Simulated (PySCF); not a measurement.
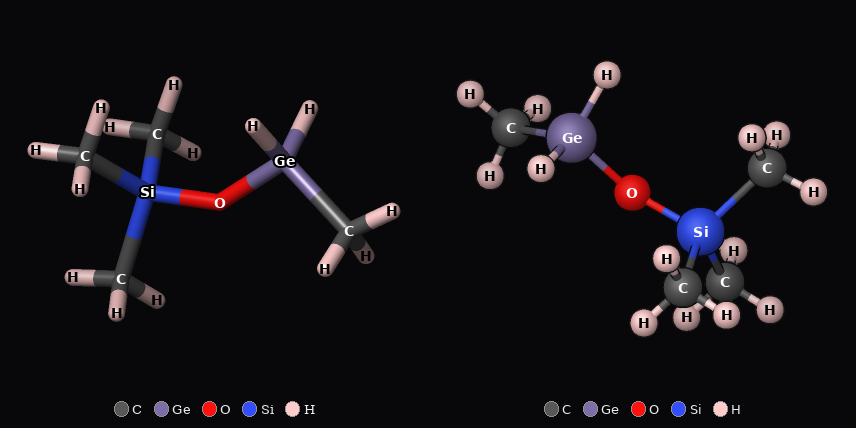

Two views of one molecule.

The computed structure is the end point of a GFN2-xTB optimisation. No frequency run is at hand to confirm it as a minimum.

What is the molecular formula?

C4H14GeOSi, 21 atoms: 4 carbon, 14 hydrogen, 1 germanium, 1 oxygen and 1 silicon.

Name some functional groups or characteristic bonds that it holds.

Among them: Si–O bond.

What is the point group of this geometry?

Cs.

More results for the same structure follow; atom numbers are the same in all pictures, views and colours differ.

NMR shielding

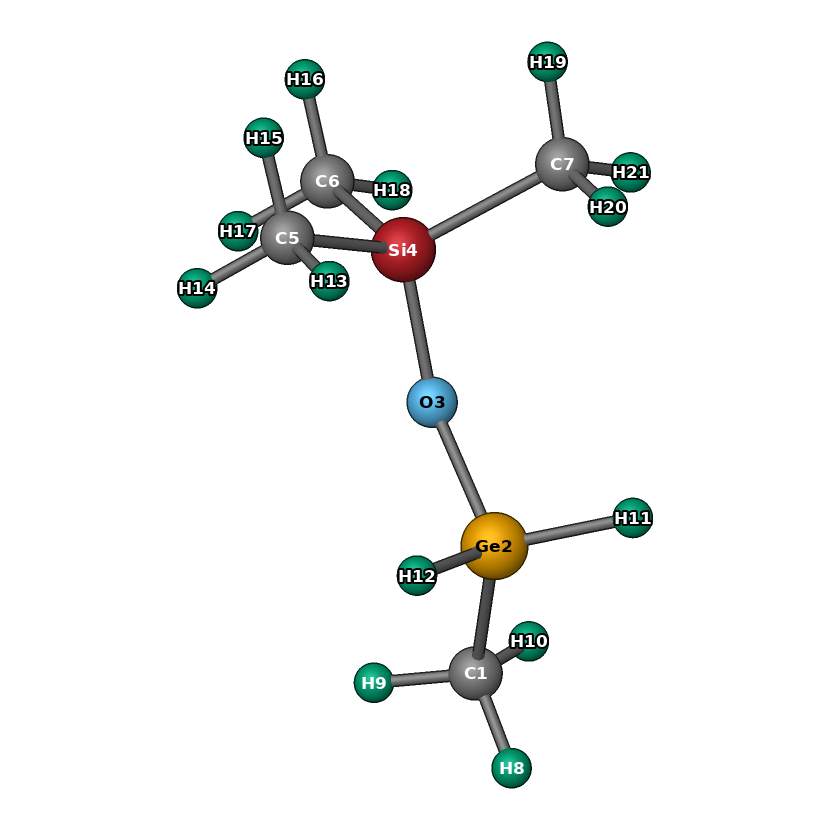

The questions are on isotropic NMR shieldings of the H atoms. No frequency run is at hand to confirm it as a minimum. Properties computed with GIAO PBE0/pcSseg-1 NMR shielding, non-relativistic, gas phase (PySCF 2.14.0).

Which H atom is the most shielded (lowest chemical shift)?

H16 (32.06 ppm).

Which H atom is the least shielded (highest chemical shift)?

H11, H12 (26.49 ppm).

How wide is the range of H shifts?

5.57 ppm.

Give the isotropic NMR shieldings of the H atoms atom by atom.

```csv
atom,σ (ppm)
H8,31.56
H9,30.93
H10,30.92
H11,26.49
H12,26.49
H13,31.53
H14,31.57
H15,31.92
H16,32.06
H17,31.49
H18,31.49
H19,31.91
H20,31.52
H21,31.57
```

Charges

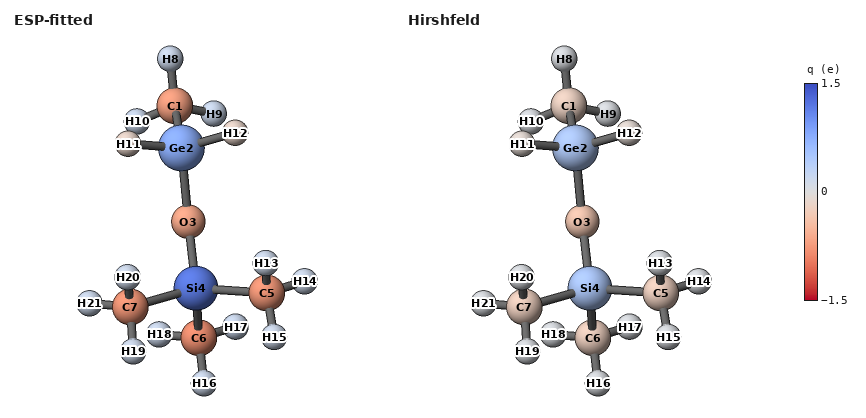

Atomic charges of one calculation by 2 schemes, on one colour scale. No frequency run is at hand to confirm it as a minimum. Computed with PBE0/pcSseg-1 (PySCF 2.14.0).

Which scheme gives the most polar picture (largest mean size of the charges)?

The ESP-fitted charges are the largest in size here.

On which atom do the schemes disagree most?

On Si4 (from 0.45 to 1.14 e).

List the charges (e), one line for each set of equivalent atoms.

```
    atom  ESP-fitted  Hirshfeld
      C1       −0.69      −0.20
     Ge2        0.73       0.43
      O3       −0.61      −0.33
     Si4        1.14       0.45
  C5, C7       −0.74      −0.22
      C6       −0.80      −0.22
      H8        0.17       0.04
 H9, H10        0.18       0.05
H11, H12       −0.14      −0.08
H13, H20        0.15       0.04
H14, H21        0.16       0.04
H15, H19        0.16       0.04
     H16        0.17       0.04
H17, H18        0.18       0.04
```

Electronic properties

No frequency run is at hand to confirm it as a minimum. Method: PBE0/pcSseg-1, gas phase (PySCF 2.14.0).

Predict the main results.

- dipole moment: 0.82 D
- HOMO energy (Kohn–Sham orbital): −7.73 eV
- LUMO energy (Kohn–Sham orbital): 0.78 eV
- HOMO–LUMO gap: 8.51 eV

Quadrupole coupling

No frequency run is at hand to confirm it as a minimum. Electric field gradients from the ground-state density, PBE0/pcSseg-1 (PySCF 2.14.0), non-relativistic apart from any core potentials.

Give the largest field-gradient component, the quadrupole coupling constant and the asymmetry for 73Ge at Ge2 (Q = −196 mb), 17O at O3 (Q = −25.6 mb), 2H at H8 (Q = 2.86 mb), 2H at H9 (Q = 2.86 mb), 2H at H11 (Q = 2.86 mb), 2H at H13 (Q = 2.86 mb).

| atom | V_zz (a.u.) | e²qQ/h (MHz) | η |
| --- | --- | --- | --- |
| Ge2 | 1.519 | −69.9 | 0.02 |
| O3 | 1.206 | −7.26 | 0.24 |
| H8 | 0.323 | 0.217 | 0.01 |
| H9 | 0.320 | 0.215 | 0.01 |
| H11 | 0.151 | 0.101 | 0.02 |
| H13 | 0.326 | 0.219 | 0.02 |

The geometry is semi-empirical. Around Ge, Si such bond lengths and angles can be off by a tenth of an ångström or more and by several degrees, and values that hang on the shape move with them.

The PBE0/pcSseg-1 NMR shielding run behind this (21 atoms in its input) took 48 s on one thread (processor not recorded).
